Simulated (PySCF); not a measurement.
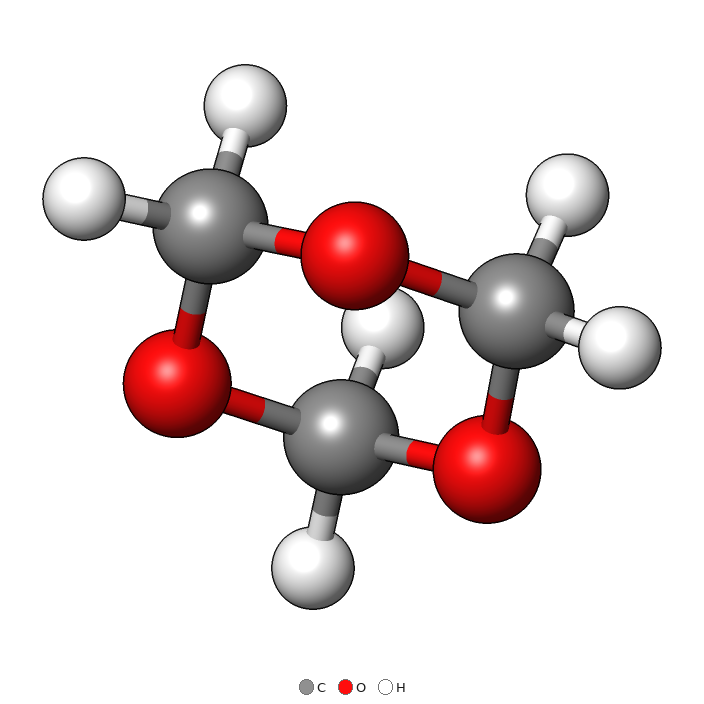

The picture comes from a calculation with PySCF.

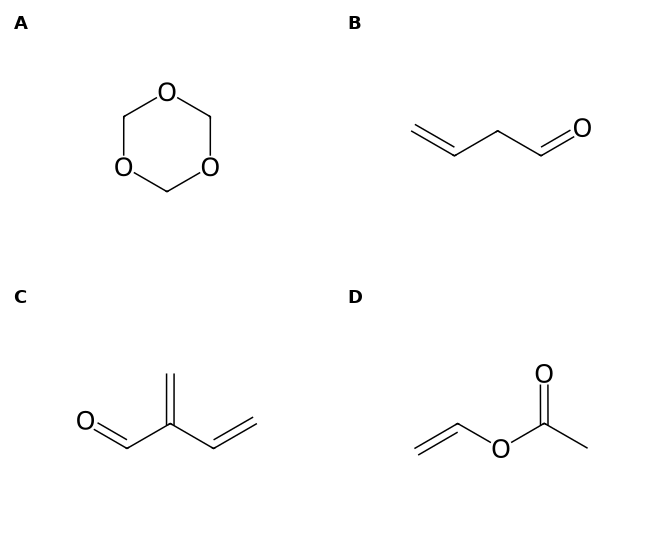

> The first picture shows one of the molecules drawn in the second. Which?

A, `C1OCOCO1`.

Run times: 4 timed runs behind this (inputs of 11 to 12 atoms) needed 11 to 25 s of wall time each, on one thread (processor not recorded).
